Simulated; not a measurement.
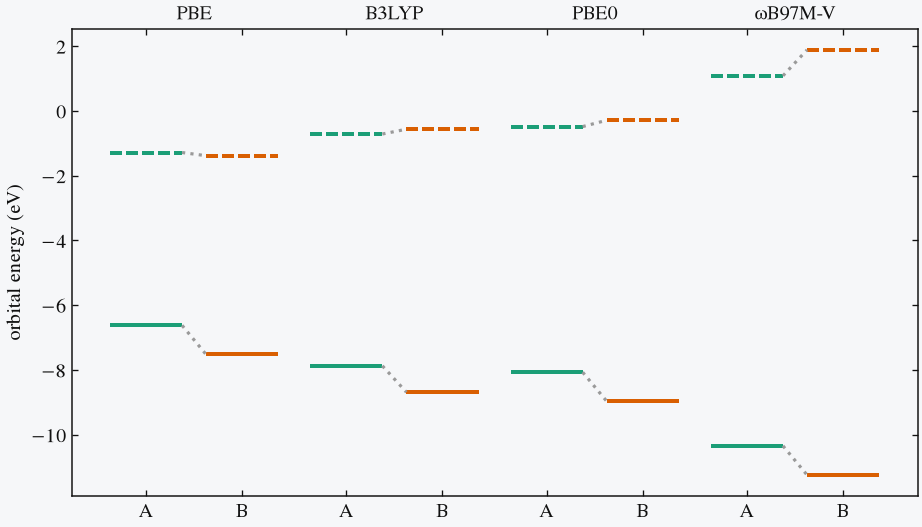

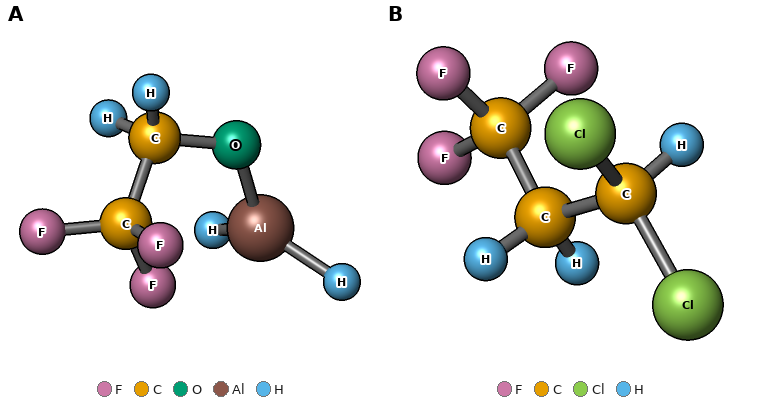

One change: A, C₂H₄AlF₃O (SMILES FC(F)(F)C[O][AlH2]), becomes B, C₃H₃Cl₂F₃ (SMILES FC(F)(F)CC(Cl)Cl). AlH₂O (bound through O) on C is replaced by CHCl₂ (bound through C). HOMO (solid) and LUMO (dashed) computed in def2-TZVPP at PBE0-D4/def2-TZVP geometries, both minima by their frequencies, gas phase. Empty levels above zero depend strongly on the basis.

**What does the change do to HOMO and LUMO?**

PBE: the HOMO falls by 0.90 eV, the LUMO falls by 0.10 eV, and the separation goes from 5.34 to 6.14 eV. B3LYP: the HOMO falls by 0.81 eV, the LUMO rises by 0.15 eV, and the separation goes from 7.16 to 8.12 eV. PBE0: the HOMO falls by 0.90 eV, the LUMO rises by 0.20 eV, and the separation goes from 7.59 to 8.68 eV. ωB97M-V: the HOMO falls by 0.90 eV, the LUMO rises by 0.80 eV, and the separation goes from 11.43 to 13.13 eV.

**Do the functionals agree on the effect?**

Not on every direction; the HOMO shift lies between −0.90 and −0.81 eV and the LUMO shift between −0.10 and 0.80 eV, while the separations themselves differ by up to 7.0 eV between functionals.

Caveats: one conformer of each flexible molecule.
